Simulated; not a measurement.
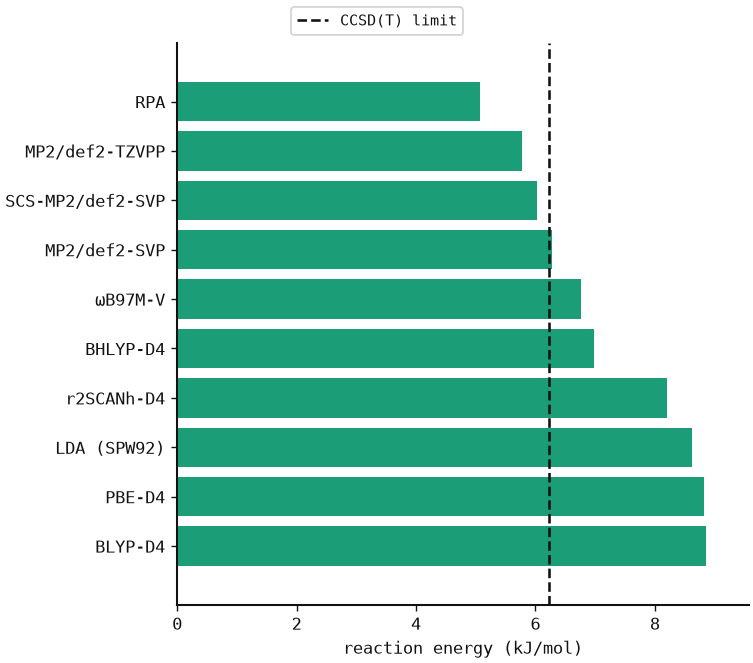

Electronic reaction energy of C₂H₆AlF (C[CH](F)[AlH2]) + C₃H₇F (CC(C)F) → C₄H₉F (CCC(C)F) + CH₄AlF (F[CH2][AlH2]) (SMILES in brackets) at several levels (functionals in def2-TZVPP unless a basis is named), isolated molecules at PBE0-D4 triple-zeta geometries, minima by their frequencies, no zero-point or thermal terms. The line is frozen-core CCSD(T) at the basis limit (MP2 extrapolated from triple and quadruple zeta, plus CCSD(T) less MP2 in a smaller set). RPA holds a correlation term that converges slowly with the basis, so part of the distance to the limit is basis error. The distance of MP2/def2-TZVPP, SCS-MP2/def2-SVP and MP2/def2-SVP to the limit includes basis error.

> Which level comes closest to the line (CCSD(T) limit), and which misses most?

Closest MP2/def2-SVP (6.3 kJ/mol), against 6.2 kJ/mol; farthest BLYP-D4 (8.9 kJ/mol).

> Give the values.

| level | kJ/mol | less CCSD(T) limit |
| --- | --- | --- |
| RPA | 5.1 | −1.2 |
| MP2/def2-TZVPP | 5.8 | −0.5 |
| SCS-MP2/def2-SVP | 6.0 | −0.2 |
| MP2/def2-SVP | 6.3 | 0.0 |
| ωB97M-V | 6.8 | 0.5 |
| BHLYP-D4 | 7.0 | 0.7 |
| r2SCANh-D4 | 8.2 | 2.0 |
| LDA (SPW92) | 8.6 | 2.4 |
| PBE-D4 | 8.8 | 2.6 |
| BLYP-D4 | 8.9 | 2.6 |
| CCSD(T) limit | 6.2 | 0.0 |

Note: one conformer of each flexible molecule.
